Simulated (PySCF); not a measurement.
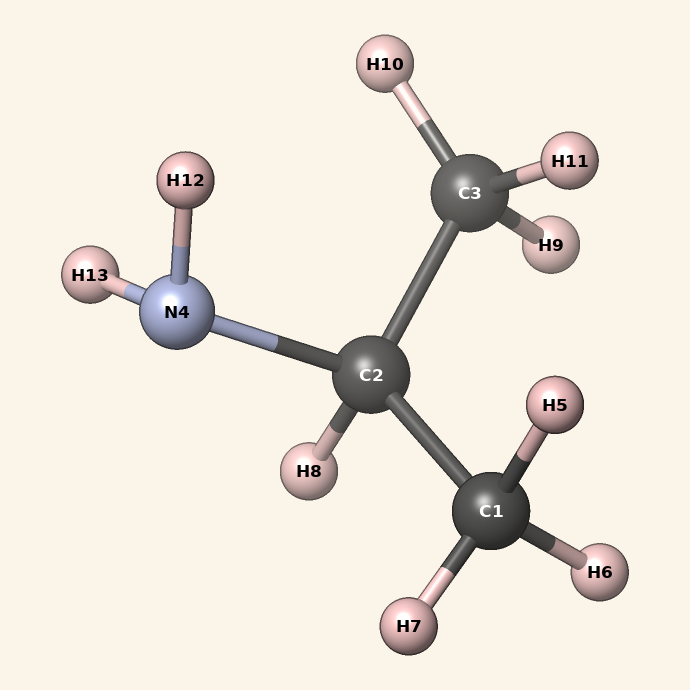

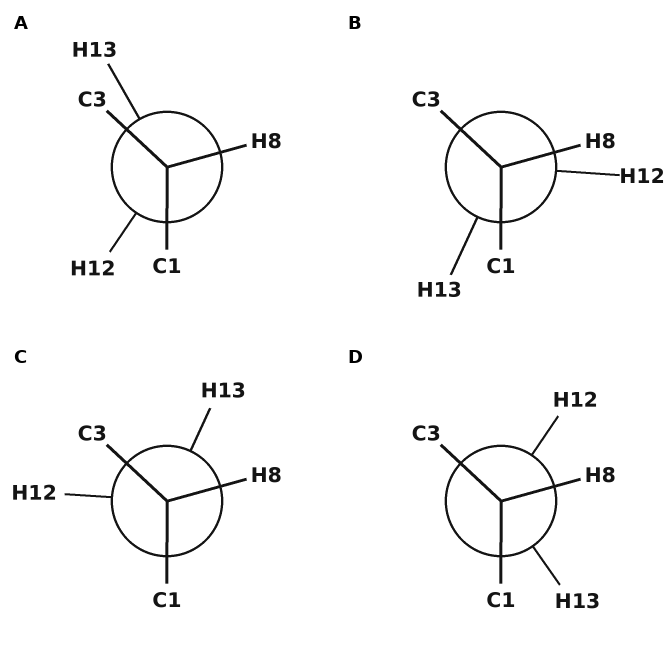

Atoms fade into the background with distance from the viewer. Bonds that would overlap in a projection are set slightly apart. Geometry: a frame of a GFN2-xTB molecular-dynamics simulation, not a minimum.

**Which Newman projection shows the view along C2–N4, with C2 in front?**

C. The torsion angle C1–C2–N4–H12 is 94°, about perpendicular.

Timing: the PBE0/pcSseg-1 NMR shielding run behind this (13 atoms in its input) took 17 s (wall time) on one thread (processor not recorded).
